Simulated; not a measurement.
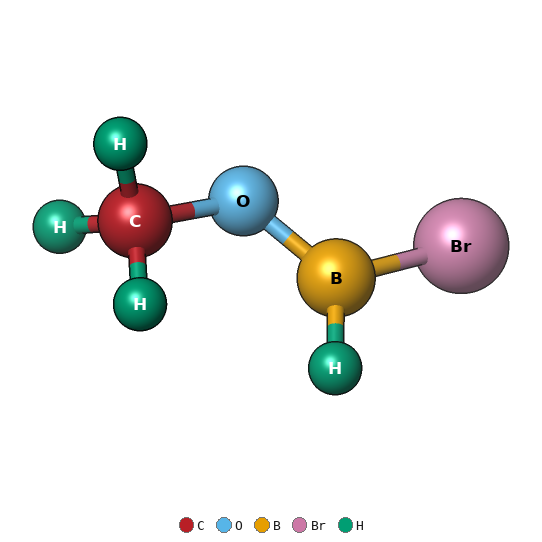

Geometry: moved along internal coordinates away from the minimum. Level of theory: RKS PBE0-D4/def2-TZVPP.

### Estimate the dispersion correction.

−11.0 kJ/mol.

The PBE0-D4/def2-TZVPP run behind this (8 atoms in its input) took 2.8 s (wall time) on 4 threads (processor not recorded). The program was a development build.
